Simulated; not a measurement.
# In (bcc type): the cost of one run

Method: DFT, PBEsol, PAW with the program's default frozen-core files, scalar-relativistic.

### Step 1. The starting structure

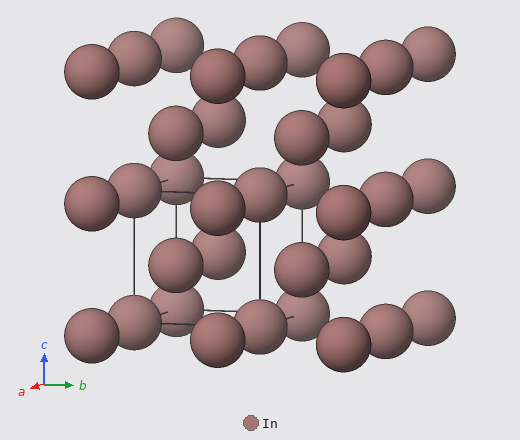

The starting structure, seen slightly off an axis (indium brown). 2×2×2 cells are drawn. Atoms on the faces are drawn again on the opposite ones. The cell drawn here is the conventional one.

Structure file:

```cif
data_structure
_symmetry_space_group_name_H-M 'Im-3m'
_symmetry_Int_Tables_number 229
_cell_length_a 3.7124
_cell_length_b 3.7124
_cell_length_c 3.7124
_cell_angle_alpha 90.000
_cell_angle_beta 90.000
_cell_angle_gamma 90.000
_cell_volume 51.16
loop_
_atom_site_label
_atom_site_type_symbol
_atom_site_symmetry_multiplicity
_atom_site_Wyckoff_symbol
_atom_site_fract_x
_atom_site_fract_y
_atom_site_fract_z
_atom_site_occupancy
In1 In 2 a 0.00000 0.00000 0.00000 1
```

The file gives the conventional cell by its symmetry; the runs use the cell typed in the input.

### Step 2. Bulk cell relaxed, PAW

input.yaml

```yaml
crystal:
  lattice:
    - [-1.8561760959, 1.8561760959, 1.8561760959]
    - [1.8561760959, -1.8561760959, 1.8561760959]
    - [1.8561760959, 1.8561760959, -1.8561760959]
  atoms:
    - { symbol: In, position: [0.0, 0.0, 0.0] }
kpoints:
  mp_grid: { grid: [16, 16, 16] }
scf:
  occupations: { method: fermi_dirac, width: 0.1 }
hamiltonian:
  xc: pbesol
  pseudopotentials: { kind: paw }
output:
  forces: true
  stress: true
relax:
  f_tol: 0.005
  max_steps: 40
  cell: {}
```

Started as:

```console
$ dft run input.yaml --threads 1 --pin off --max-ram 3584MiB --backend cpu --events-out ev --progress --plain --runs-dir out
```

**Question.** How long does this run take on 1 thread of Arm Neoverse V2, shared host, and how much memory does it need?

About 5.9 s, with a peak of 0.32 GiB.
